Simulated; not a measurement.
# Single-point calculation of HfO2

HfO2 (slab, 6 atoms in the cell), computed with DFT, PBE, dispersion d3bj, plane waves, PAW, spin-polarised.

Figures and captions count atoms from 1; the log counts them from 0 in places.

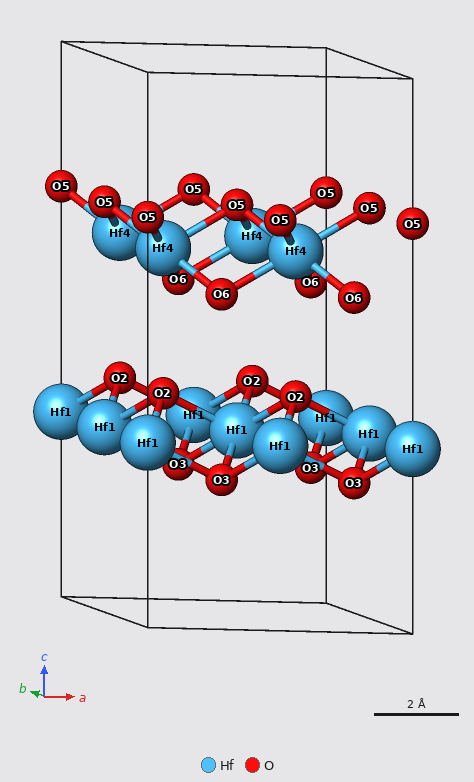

The structure (ball-and-stick view of the 2 × 2 repeat of the cell, with the vacuum cut short, seen slightly off an axis; atoms are numbered from 1 in the order of the input). Near neighbours in the crystal (not all of them lie inside the picture): Hf has 6 O at 2.11 Å; O has 3 Hf at 2.11 Å.

Input
```yaml
crystal:
  lattice:
    - [3.2427024241, 0.0, 0.0]
    - [-1.621351212, 2.8082626762, 0.0]
    - [0.0, 0.0, 40.3854576128]
  atoms:
    - { symbol: Hf, position: [0.0, 0.0, 0.4445468944], spin: 0.2 }
    - { symbol: O, position: [0.3333333333, 0.6666666667, 0.4685287341], spin: 0.2 }
    - { symbol: O, position: [0.6666666667, 0.3333333333, 0.4204493974], spin: 0.2 }
    - { symbol: Hf, position: [0.3333333333, 0.6666666667, 0.5554207587], spin: 0.2 }
    - { symbol: O, position: [0.0, 0.0, 0.5795316677], spin: 0.2 }
    - { symbol: O, position: [0.6666666667, 0.3333333333, 0.5315225477], spin: 0.2 }
  periodic: [true, true, false]
basis:
  ecutwfc: 420
kpoints:
  mp_grid: { grid: [12, 12, 1] }
hamiltonian:
  xc: pbe
  dispersion: d3bj
scf:
  occupations: { method: gaussian, width: 0.15 }
output:
  forces: true
  eigenvalues: true
  stress: true
magnetization:
  spin_polarized: true
```

Run as:
```bash
dft run input.yaml --threads 1 --pin off --max-ram 2560MiB --backend cpu --events-out ev --progress --plain --runs-dir out
```

Log
```
Engine: dft, x86_64-unknown-linux-gnu
Pseudopotentials: kind: paw
Pseudopotential: Hf, paw, valence charge 26, recommended cutoff 420 eV (normal), Hf.paw
Pseudopotential: O, paw, valence charge 6, recommended cutoff 420 eV (normal), O.paw
Functional definition: PBE
  parameter kappa = 0.804
  parameter beta = 0.06672455060314922
  exchange = pbe_x(kappa = kappa, mu = beta*pi^2/3)
  correlation = pbe_c(beta = beta)
Crystal: 6 atoms, lattice volume = 367.765 Å³
Basis set: ecut = 420 eV, 7311 PW (Γ), exchange–correlation on 48×48×540 points (8 copies of the dense FFT grid, shifted against one another)
Bands: 47, of which v1, the nominal top of the filled ones, is band 38 counted from 1 (37 counted from 0)
Symmetry: 6 space group operations
Space group: P3m1 (ITA 156), of the structure as read, at distance tolerance 7.2e-5 Å
Magnetic group: BNS 156.49 (UNI 1279), of the structure as read, at distance tolerance 7.2e-5 Å
k-points: 19 of 144 (time reversal used)
Non-local potential: Hf, projectors of the file, l = 0: 3, l = 1: 2, l = 2: 2, l = 3: 3
Non-local potential: O, projectors of the file, l = 0: 2, l = 1: 2, l = 2: 1
PAW form: soft (Blöchl's): semilocal exchange-correlation on the pseudo side does not see the compensation charge
PAW one-centre angular grid: Hf, 590 points (default); XC on 64 Gauss nodes
PAW one-centre angular grid: O, 110 points (default); XC on 64 Gauss nodes
Initial density: superposition of atomic densities (neutral atoms: chi_scale 0, normalization atom)
Starting moments: Σ|m| = 1.2 μB on 6 of 6 sites
Initial wavefunctions: pseudopotential atomic-orbital guess
Functional: x = pbe(κ = 0.804, μ = 0.2195149727645171), c = pbe(β = 0.06672455060314922)
SCF iter   1: F=—  HF=-33708.539787 eV  |F-HF|=—  |Δ(HF+E_count)|=         —  Δρ=3.31e-2 (↑2.30e-2 ↓3.31e-2)  dr2=1.26e1  dr2_m=1.48e-1  M=0.000 μB ∫|m|=0.059 μB  β_m=0.30  ethr=3.10e-3  ⟨swp⟩=11.9  Hψ=10423  notcnv=0
Mixer restart at iter 1: flushing history
preconditioner: auto → Resta (q_TF=auto, 2.098 Å⁻¹)  ε∞=1.9  [insulator: Δε(μ)=3.801 eV  Ē_g=17.640 eV  σ=0.150 eV  W_gap=1.00  n_scr=26 (ndim 8)  ℏωp=16.4 eV  f_vac=0.762  D(μ)=0.00/eV (n_scr^D=0)  ε∞_Penn≈1.9  vacuum switching on, ρ_ref=2.3e-2 e/Å³]
spin=Collinear: Resta preconditioning applied to the charge; magnetization (m = ρ↑ − ρ↓) channel mixes plain (no charge-response kernel on spin).
SCF iter   2: F=—  HF=-33717.324658 eV  |F-HF|=—  |Δ(HF+E_count)|=    8.78e0  Δρ=1.61e-2 (↑1.07e-2 ↓1.61e-2)  dr2=3.10e0  dr2_m=7.39e-2  M=0.000 μB ∫|m|=0.050 μB  β_m=0.43  ethr=3.10e-3  ⟨swp⟩=3.9  Hψ=4220  notcnv=0  defer=114
SCF iter   3: F=—  HF=-33722.336035 eV  |F-HF|=—  |Δ(HF+E_count)|=    5.01e0  Δρ=5.97e-3 (↑5.97e-3 ↓5.66e-3)  dr2=3.06e-1  dr2_m=1.15e-2  M=0.000 μB ∫|m|=0.027 μB  β_m=0.61  ethr=3.10e-3  ⟨swp⟩=3.6  Hψ=4230  notcnv=0  defer=114
SCF iter   4: F=—  HF=-33722.848287 eV  |F-HF|=—  |Δ(HF+E_count)|=   5.12e-1  Δρ=2.25e-3 (↑2.25e-3 ↓2.00e-3)  dr2=3.67e-2  dr2_m=9.76e-5  M=0.000 μB ∫|m|=0.006 μB  β_m=0.58  ethr=4.02e-4  ⟨swp⟩=3.1  Hψ=4401  notcnv=0  defer=114
SCF iter   5: F=—  HF=-33722.837175 eV  |F-HF|=—  |Δ(HF+E_count)|=   1.11e-2  Δρ=4.50e-4 (↑4.50e-4 ↓4.04e-4)  dr2=1.52e-3  dr2_m=1.98e-5  M=0.000 μB ∫|m|=0.002 μB  β_m=0.68  ethr=4.83e-5  ⟨swp⟩=3.0  Hψ=3966  notcnv=0  defer=114
SCF iter   6: F=—  HF=-33722.838940 eV  |F-HF|=—  |Δ(HF+E_count)|=   1.77e-3  Δρ=1.43e-4 (↑1.43e-4 ↓1.31e-4)  dr2=1.60e-4  dr2_m=8.83e-7  M=0.000 μB ∫|m|=0.000 μB  β_m=0.63  ethr=2.00e-6  ⟨swp⟩=3.8  Hψ=4709  notcnv=0  defer=114
SCF iter   7: F=—  HF=-33722.838934 eV  |F-HF|=—  |Δ(HF+E_count)|=   5.84e-6  Δρ=4.70e-5 (↑4.70e-5 ↓4.54e-5)  dr2=1.62e-5  dr2_m=1.65e-7  M=0.000 μB ∫|m|=0.000 μB  β_m=0.64  ethr=2.11e-7  ⟨swp⟩=3.1  Hψ=3859  notcnv=0  defer=114
SCF iter   8: F=—  HF=-33722.838966 eV  |F-HF|=—  |Δ(HF+E_count)|=   3.22e-5  Δρ=2.52e-5 (↑2.49e-5 ↓2.52e-5)  dr2=5.99e-6  dr2_m=3.83e-8  M=0.000 μB ∫|m|=0.000 μB  β_m=0.69  ethr=2.13e-8  ⟨swp⟩=3.5  Hψ=4181  notcnv=0  defer=114
SCF iter   9: F=—  HF=-33722.838982 eV  |F-HF|=—  |Δ(HF+E_count)|=   1.59e-5  Δρ=9.22e-6 (↑9.22e-6 ↓8.29e-6)  dr2=9.12e-7  dr2_m=5.95e-9  M=0.000 μB ∫|m|=0.000 μB  β_m=0.63  ethr=7.88e-9  ⟨swp⟩=3.3  Hψ=4022  notcnv=0  defer=114
SCF iter  10: F=—  HF=-33722.838982 eV  |F-HF|=—  |Δ(HF+E_count)|=   2.10e-7  Δρ=3.38e-6 (↑2.49e-6 ↓3.38e-6)  dr2=8.50e-8  dr2_m=2.09e-9  M=0.000 μB ∫|m|=0.000 μB  β_m=0.63  ethr=1.20e-9  ⟨swp⟩=3.5  Hψ=3966  notcnv=0  defer=114
SCF iter  11: F=—  HF=-33722.838983 eV  |F-HF|=—  |Δ(HF+E_count)|=   6.63e-8  Δρ=9.69e-7 (↑9.69e-7 ↓9.55e-7)  dr2=6.33e-9  dr2_m=4.91e-10  M=0.000 μB ∫|m|=0.000 μB  β_m=0.73  ethr=1.12e-10  ⟨swp⟩=3.3  Hψ=3726  notcnv=0  defer=114
SCF iter  12: F=-33722.838983 eV  HF=-33722.838983 eV  |F-HF|=3.14e-9  |Δ(HF+E_count)|=   1.23e-8  Δρ=4.39e-7 (↑3.69e-7 ↓4.39e-7)  dr2=2.73e-9  dr2_m=2.62e-11  M=0.000 μB ∫|m|=0.000 μB  ethr=8.33e-12  ⟨swp⟩=20.6  Hψ=12958  notcnv=0
SCF 1 converged in 12 iterations: F = -33722.838983 eV  dr2 = 2.73e-9
  greatest PAW one-centre occupation: 0.999 electrons in one spin orbital (limit 2), on the Hf atom at site 3 (counted from 0), in its partial waves of l = 0
```

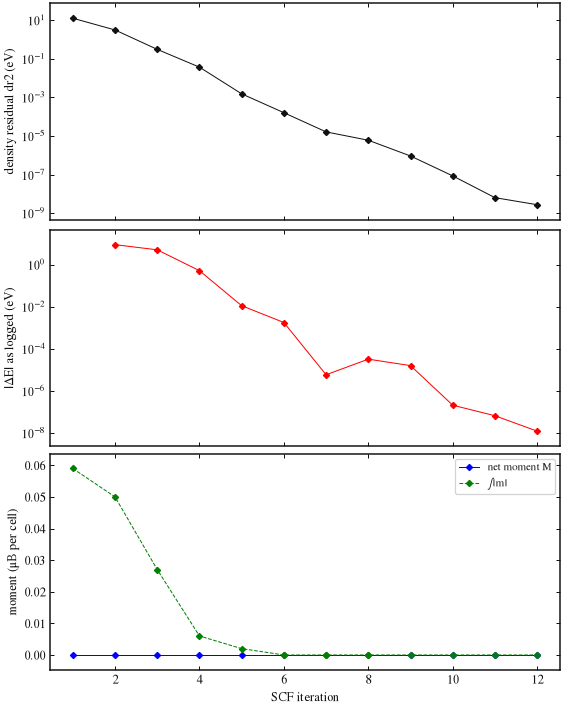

Convergence of the self-consistent field: density residual dr2, size of the energy change and magnetic moment against the SCF iteration. The residual falls at every step. The net moment stays at 0.0 μB per cell, and ∫|m| falls to zero.

```
WARN: the starting moments were not kept: the SCF closed with an absolute magnetisation of 5.0e-6 μB, where they sum to 1.2 μB in size (6 sites). That is at most 0.1 of that sum. Measured as dr2_m measures the in/out step, that magnetisation stands 4.7e-12 eV from none, at or under the dr2_threshold of 1.0e-7 eV: it is no larger than a step whose dr2_m would equal this threshold. The system may hold no moment; this SCF shows only that its start led to no more than that. To try another start: raise the starting moments (crystal.atoms[].spin, magnetization.per_species, magnetization.initial_magnetization, or on a non-collinear deck that types none of these the spinor_matrix: blocks that start its atoms; where the total moment is fixed, keep their sum and leave initial_magnetization as it is; typed ones take the place of any that the run laid by itself, positive ones on a crystal's lanthanoids without a Hubbard term where scf.initial_density.shell_occupations: [] is typed) or, if the notice of its spin-set hold's release reads "site moments contracting" or "site moments show no strong build", lengthen the hold (scf.mixing.spin_hold: { on: { confirm: 4 } }). Each may lead to a state that holds a moment. A second SCF, from the converged charge density, with the starting moments and any scf.initial_density.shell_occupations laid on it anew, would have followed, and was not run: the deck does not ask for one (magnetization.retry_lost_moments is false, the default). To let it run, set magnetization.retry_lost_moments: true and run the deck again, where that key's refused combinations let it; where memory then withholds it, that run's warning says so.
SCF converged after 12 iterations
Magnetization: 0.0000 μB (38.0000 up, 38.0000 down)
Absolute magnetization: 0.0000 μB (∫|ρ↑−ρ↓|, with the PAW one-centre terms)
Spin contamination: 0.0000 ħ² per cell (⟨S²⟩ above its minimum at these occupations)
Per-site moments (μB) at R_I (Å): [(-1.7355646411479344e-7, 0.8694914843934092), (3.536710637905611e-7, 0.8694914843934092), (5.093123146117178e-7, 0.8703784619952006), (-2.954486171137706e-7, 0.8688522322136166), (8.838648599970267e-7, 0.8704815362949075), (6.360822275113763e-7, 0.8688522322136166)]
Free energy (F): -33722.838983 eV
Harris-Foulkes:  -33722.838983 eV  (|F-HF|=3.14e-9)
Internal energy: -33722.838983 eV  (E = F + TS)
E sigma→0 (E₀):  -33722.838983 eV
Fermi energy:    -5.468158 eV
--- Per-component energies (eV) ---
  E_band       = -1636.142396
  E_kinetic    = 1541.082250
  E_local      = -438950.505100  (includes V_loc(G=0)·N_el)
  E_nonlocal   = -2294.030974
  E_hartree    = 218134.269897
  E_xc         = -894.440953
  E_vxc        = -907.859051  (∫ρ·V_xc dr)
  E_paw        = -14486.686615  (= ΣΔE_a)
  E_vpaw       = 2706.623633  (= ΣTr[D̂ρ^β])
  E_aug_tail   = 0.009845  (compensation charges beyond the density's cutoff)
  E_ewald      = 203228.334362
  E_disp       = -0.871694  (pairwise vdW)
  E_smearing   = -0.000000  (= −TS)
  E_closure    = 0.000000  (closes the sum)
  Σ components = -33722.838983   (vs F -33722.838983, Δ=0.00e0)
--- Forces (eV/Å), atoms counted from 1 ---
  atom   1  Hf    -0.00000000    -0.00000000    -0.00027504
  atom   2  O      0.00000000     0.00000000     0.00018092
  atom   3  O     -0.00000000    -0.00000000    -0.00054501
  atom   4  Hf    -0.00000000    -0.00000000     0.00025233
  atom   5  O     -0.00000000    -0.00000000     0.00073406
  atom   6  O     -0.00000000    -0.00000000    -0.00032841
  max |Σ_I F_I| component: 1.88e-5 eV/Å
--- 2D stress c σ (N/m, compression-positive) ---
        0.353887       0.000000       0.000000
        0.000000       0.353887       0.000000
        0.000000       0.000000       0.000000
  P = ½ c Tr σ = 0.3539 N/m
--- Band table (eV; the first three rows and the last of 38) ---
  k-point 0 ↑: bands = ["-68.0581", "-67.8578", "-36.9629", "-36.7620", "-36.4941", "-36.4941", "-36.2953", "-36.2953", "-25.0832", "-24.8738", "-23.3662", "-23.1471", "-17.9126", "-17.9126", "-17.9111", "-17.8743", "-17.8743", "-17.7892", "-17.7426", "-17.7121", "-17.7121", "-17.7100", "-17.6731", "-17.6731", "-17.5884", "-17.5406", "-11.5602", "-11.5602", "-11.4559", "-11.3737", "-11.3737", "-10.8558", "-8.8123", "-8.1943", "-8.1943", "-8.0590", "-7.9943", "-7.9943", "-2.8235", "-2.8235", "-2.6263", "-2.6263", "-2.4355", "-2.0090 (-2.0090°)", "-0.6089 (-0.6093°)", "-0.3831", "0.1383"]
  k-point 1 ↑: bands = ["-68.0557", "-67.8554", "-36.9514", "-36.7505", "-36.5528", "-36.5043", "-36.3541", "-36.3055", "-24.9748", "-24.7656", "-23.4242", "-23.2074", "-17.9098", "-17.9095", "-17.9091", "-17.8774", "-17.8748", "-17.7943", "-17.7519", "-17.7089", "-17.7089", "-17.7082", "-17.6762", "-17.6736", "-17.5936", "-17.5500", "-11.5585", "-11.4732", "-11.4115", "-11.2859", "-11.2666", "-10.7786", "-8.7185", "-8.4853", "-8.2982", "-8.2832", "-8.0955", "-7.9678", "-2.8334", "-2.6579", "-2.6335", "-2.4605", "-2.2064", "-1.8525 (-1.8525°)", "-0.5514 (-0.5516°)", "-0.3229", "0.2295"]
  k-point 2 ↑: bands = ["-68.0491", "-67.8487", "-36.9206", "-36.7197", "-36.7078", "-36.5321", "-36.5095", "-36.3333", "-24.6886", "-24.4803", "-23.5712", "-23.3602", "-17.9060", "-17.9009", "-17.8988", "-17.8848", "-17.8762", "-17.8075", "-17.7743", "-17.7048", "-17.7003", "-17.6981", "-17.6836", "-17.6750", "-17.6067", "-17.5730", "-11.5202", "-11.2740", "-11.2394", "-11.0494", "-11.0026", "-10.6263", "-9.1886", "-8.9515", "-8.5440", "-8.3358", "-8.2994", "-7.8583", "-2.8969", "-2.6810", "-2.2356", "-2.0382", "-1.7760", "-1.5314 (-1.5314°)", "-0.3729 (-0.3729°)", "-0.1469", "0.3039"]
  k-point 18 ↓: bands = ["-68.0173", "-67.8169", "-37.0384", "-37.0359", "-36.8417", "-36.8373", "-36.7645", "-36.5632", "-23.7916", "-23.7538", "-23.6090", "-23.5471", "-17.9091", "-17.9017", "-17.9014", "-17.8703", "-17.8329", "-17.8269", "-17.8268", "-17.7078", "-17.7006", "-17.7002", "-17.6697", "-17.6323", "-17.6263", "-17.6259", "-10.9457", "-10.8980", "-10.8649", "-10.6911", "-10.6270", "-10.6027", "-9.1757", "-9.0996", "-8.8755", "-8.8546", "-8.6214", "-8.3772", "-2.9095", "-2.6784", "-1.5729", "-1.5294", "-1.3814", "-1.3298", "2.0642", "2.0719", "2.2525"]
  ° read free of the cell's end (the report's vacuum.weakly_bound_levels)
```

Key numbers

| quantity | value |
| --- | --- |
| outcome | converged |
| electrons treated | 76 |
| free energy | −33722.8390 eV |
| Fermi energy | −5.468 eV |
| gap on the k-point mesh | 4.60 eV |
| net moment of the cell | 0.00 μB |
| integrated absolute moment | 0.00 μB |
| largest force (length of the vector) | 0.001 eV/Å |
| hardware | 1 thread of AMD EPYC (Zen 5), 32 GiB of memory available, shared host |
| wall time | 27 s |
| peak memory | 0.86 GiB |

Settings chosen away from the usual ones: scf.occupations.width set to 0.15 (from 0.02); magnetization set to {"spin_polarized": true}. The program warns: some starting moments were not kept. Spin–orbit coupling is left out, which matters for Hf.
